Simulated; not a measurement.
**Single-point calculation, with input and output: HgF2**

System: HgF2 (Fm-3m, 3 atoms in the cell).
Method: DFT r2SCAN, scalar-relativistic, plane waves, PAW, no spin polarisation.

The structure was made by a generator, so it may or may not be a known phase. Figures and captions count atoms from 1; the log counts them from 0 in places.

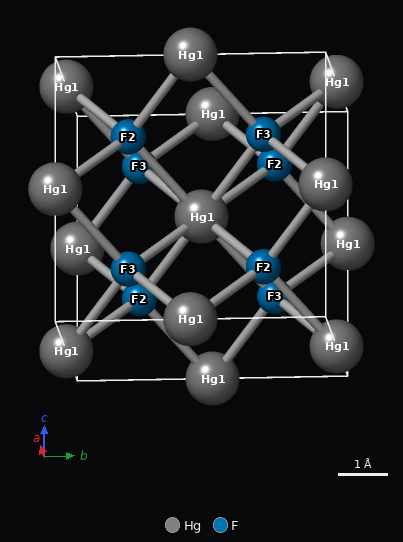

**Figure 1.** The input geometry (ball-and-stick view of the cell 4 times as large as that of the calculation, set on its symmetry axes, seen at an oblique angle; atoms are numbered from 1 in the order of the input). An atom can appear more than once, as a periodic image. Near neighbours in the periodic cell (some may lie outside the picture): Hg has 8 F at 2.44 Å; F has 4 Hg at 2.44 Å.

### Input file
```yaml
crystal:
  lattice:
    - [0.0, 2.8222586303, 2.8222586303]
    - [2.8222586303, 0.0, 2.8222586303]
    - [2.8222586303, 2.8222586303, 0.0]
  atoms:
    - { symbol: Hg, position: [0.5, 0.5, 0.5] }
    - { symbol: F, position: [0.25, 0.25, 0.25] }
    - { symbol: F, position: [0.75, 0.75, 0.75] }
basis:
  ecutwfc: 500
kpoints:
  mp_grid: { grid: [8, 8, 8] }
hamiltonian:
  xc: r2scan
scf:
  occupations: { method: gaussian, width: 0.02 }
output:
  forces: false
  stress: false
  eigenvalues: true
  eigenstates:
    kpoints:
      - [0.0, 0.0, 0.0]
      - [0.0, 0.008983528, 0.008983528]
      - [0.0, -0.008983528, -0.008983528]
      - [0.008983528, 0.0, 0.008983528]
      - [-0.008983528, 0.0, -0.008983528]
      - [0.008983528, 0.008983528, 0.0]
      - [-0.008983528, -0.008983528, 0.0]
      - [0.006352314, 0.006352314, 0.012704627]
      - [-0.006352314, -0.006352314, -0.012704627]
      - [0.006352314, 0.012704627, 0.006352314]
      - [-0.006352314, -0.012704627, -0.006352314]
      - [0.012704627, 0.006352314, 0.006352314]
      - [-0.012704627, -0.006352314, -0.006352314]
      - [0.010373285, 0.010373285, 0.010373285]
      - [-0.010373285, -0.010373285, -0.010373285]
      - [0.0, 0.0, 0.0]
      - [0.0, 0.008983528, 0.008983528]
      - [0.0, -0.008983528, -0.008983528]
      - [0.008983528, 0.0, 0.008983528]
      - [-0.008983528, 0.0, -0.008983528]
      - [0.008983528, 0.008983528, 0.0]
      - [-0.008983528, -0.008983528, 0.0]
      - [0.006352314, 0.006352314, 0.012704627]
      - [-0.006352314, -0.006352314, -0.012704627]
      - [0.006352314, 0.012704627, 0.006352314]
      - [-0.006352314, -0.012704627, -0.006352314]
      - [0.012704627, 0.006352314, 0.006352314]
      - [-0.012704627, -0.006352314, -0.006352314]
      - [0.010373285, 0.010373285, 0.010373285]
      - [-0.010373285, -0.010373285, -0.010373285]
    e_range: [-2.988931, 2.988931]
checkpoint:
  read: start.run
  write: ck
  compress: false
  write_wavefunctions: false
  write_every: 100000
```

Launch command:
```bash
dft run input.yaml --threads 1 --pin off --max-ram 2560MiB --backend cpu --events-out ev --progress --plain --runs-dir out
```

### Log
```
Engine: dft, x86_64-unknown-linux-gnu
Pseudopotentials: kind: paw
Pseudopotential: Hg, paw, valence charge 20, recommended cutoff 500 eV (meta_gga), Hg.paw
Pseudopotential: F, paw, valence charge 7, recommended cutoff 500 eV (meta_gga), F.paw
Functional definition: r2SCAN
  parameter k0 = 0.174
  parameter k1 = 0.065
  parameter a1 = 4.9479
  exchange = r2scan_x(k0 = k0, k1 = k1, a1 = a1)
  correlation = r2scan_c
Crystal: 3 atoms, lattice volume = 44.959 Å³
Basis set: ecut = 500 eV, 1139 PW (Γ), exchange–correlation on 120×120×120 points (64 copies of the dense FFT grid, shifted against one another)
Bands: 21, of which v1, the nominal top of the filled ones, is band 17 counted from 1 (16 counted from 0)
Symmetry: 48 space group operations
Space group: Fm-3m (ITA 225), of the structure as read, at distance tolerance 3.6e-5 Å
k-points: 29 of 512
Non-local potential: Hg, projectors of the file, l = 0: 3, l = 1: 2, l = 2: 2, l = 3: 1
Non-local potential: F, projectors of the file, l = 0: 2, l = 1: 2, l = 2: 1
PAW form: soft (Blöchl's): semilocal exchange-correlation on the pseudo side does not see the compensation charge
PAW frozen core: Hg, regenerated for the run's functional (the file was generated under x = pbe(κ = 0.804, μ = 0.2195149727645171), c = pbe(β = 0.06672455060314922))
PAW frozen core: F, regenerated for the run's functional (the file was generated under x = pbe(κ = 0.804, μ = 0.2195149727645171), c = pbe(β = 0.06672455060314922))
PAW one-centre angular grid: Hg, 590 points (default); XC on 160 Gauss nodes
PAW one-centre angular grid: F, 302 points (default); XC on 160 Gauss nodes
Initial density: read from a saved state, or passed on in memory by an earlier SCF of this step, an earlier step, the calling program or the single point that the run made first
Stability of the state it starts from, as read at its close in the unpolarized treatment: not read negative (Ritz values of 1 − χ₀K, real part plus size of imaginary part, from 0.88 to 1.2, by its mixing steps under the symmetry group of the SCF that read it)
Initial wavefunctions: pseudopotential atomic-orbital guess
Functional: x = r2scan, c = r2scan; τ floored in thin density (d = 2e-4 eV/Å³)
iter 1 solved again at ethr=5.05e-8 eV; its pass at ethr=3.10e-3 eV (dr2=1.72e-5 eV) is discarded
SCF iter   1: F=—  HF=-15446.337875 eV  |F-HF|=—  |Δ(HF+E_count)|=         —  Δρ=3.16e-6  dr2=2.99e-9  dr2_τ=2.06e-10  ethr=5.05e-8  ⟨swp⟩=3.0  Hψ=4285  notcnv=0
eigensolver tolerance schedule: the retry pair's looser diagonalisation over-reported the residual by 5733.90 of it (diagonalisation noise at 0.10 of the residual, at the tolerance the schedule requests for it); recorded, not acted on — ethr = c·dr2/N_el stays at c = 1.0e-1
preconditioner: auto → none  [insulator: Δε(μ)=1.489 eV  Ē_g=15.488 eV  σ=0.020 eV  W_gap=1.00  n_scr=14 (ndim 8)  ℏωp=28.2 eV  f_vac=0.144  D(μ)=0.00/eV (n_scr^D=0)  ε∞_Penn≈4.3]
SCF iter   2: F=-15446.337875 eV  HF=-15446.337875 eV  |F-HF|=4.69e-10  |Δ(HF+E_count)|=   2.17e-9  Δρ=1.87e-6  dr2=8.23e-10  dr2_τ=1.40e-10  ethr=8.81e-12  ⟨swp⟩=4.9  Hψ=2070  notcnv=0
SCF 1 converged in 2 iterations: F = -15446.337875 eV  dr2 = 8.23e-10
  greatest PAW one-centre occupation: 1.002 electrons in one spin orbital (limit 2), on the Hg atom at site 0 (counted from 0), in its partial waves of l = 1
NSCF: frozen V_eff on 30 k-points
SCF converged after 2 iterations
Free energy (F): -15446.337875 eV
Harris-Foulkes:  -15446.337875 eV  (|F-HF|=4.69e-10)
Internal energy: -15446.337875 eV  (E = F + TS)
E sigma→0 (E₀):  -15446.337875 eV
Fermi energy:    6.176372 eV
--- Per-component energies (eV) ---
  E_band       = -548.383309
  E_kinetic    = 1013.824787
  E_local      = -3936.346204  (includes V_loc(G=0)·N_el)
  E_nonlocal   = 225.395142
  E_hartree    = 1612.739446
  E_xc         = -362.703221
  E_vxc        = -515.238223  (∫ρ·V_xc dr)
  E_paw        = -10377.595370  (= ΣΔE_a)
  E_vpaw       = -597.416878  (= ΣTr[D̂ρ^β])
  E_aug_tail   = 0.002611  (compensation charges beyond the density's cutoff)
  E_vtau       = 35.915877  (kinetic-family band-sum trace: ∫τ·v_τ [+ j·A + Jᵃ·Aᵃ] dr)
  E_ewald      = -3621.443357
  E_core_change = -0.211711  (= ΣΔE_core)
  E_smearing   = -0.000000  (= −TS)
  E_closure    = -0.000000  (closes the sum)
  Σ components = -15446.337875   (vs F -15446.337875, Δ=0.00e0)
--- Band table (eV; the first three rows and the last of 29) ---
  k-point 0: bands = ["-107.8374", "-55.7734", "-55.7734", "-55.7734", "-16.3636", "-15.6113", "0.6360", "0.6360", "0.6360", "2.2198", "2.2198", "4.2413", "4.2413", "4.2413", "5.4318", "5.4318", "5.4318", "6.9207", "18.0153", "18.0153", "18.0153"]
  k-point 1: bands = ["-107.8374", "-55.7736", "-55.7734", "-55.7734", "-16.3281", "-15.6404", "0.7003", "0.7003", "0.8044", "2.1867", "2.1867", "3.7745", "4.2030", "4.2030", "5.2475", "5.3981", "5.3981", "7.5363", "16.9441", "18.2135", "18.2135"]
  k-point 2: bands = ["-107.8374", "-55.7742", "-55.7735", "-55.7735", "-16.2325", "-15.7193", "0.8528", "0.8528", "1.2761", "2.1501", "2.1501", "3.0469", "4.0321", "4.0321", "4.6642", "5.3558", "5.3558", "8.7565", "15.5793", "18.7195", "18.7195"]
  k-point 28: bands = ["-107.8374", "-55.7745", "-55.7745", "-55.7740", "-15.9482", "-15.9482", "1.2635", "1.2969", "1.8017", "1.9243", "1.9243", "2.5766", "3.4246", "4.1086", "4.1086", "4.5400", "5.3985", "11.0873", "16.6540", "16.7427", "16.7427"]
```

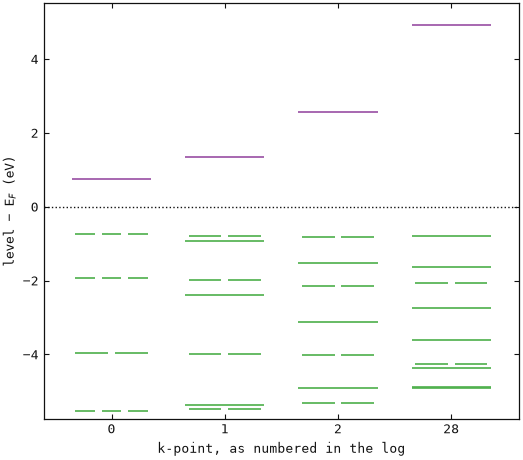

**Figure 2.** Kohn–Sham levels near the Fermi level (dotted) at the few k-points that the log prints; levels within 0.02 eV of each other stand side by side. Among these points the highest filled and lowest empty levels are 1.49 eV apart, which is the gap on the mesh.

### Key numbers

```tsv
quantity	value
outcome	converged
space group (tolerance 0.01 Å)	Fm-3m (225)
electrons treated	34
free energy	−15446.3379 eV
Fermi energy	6.176 eV
gap on the k-point mesh	1.49 eV
hardware	1 thread of Intel Xeon @ 2.70GHz, 189 GiB of memory available, shared host
wall time	4.6 s
peak memory	0.4 GiB
```

### Notes

Spin–orbit coupling is left out, which matters for Hg.
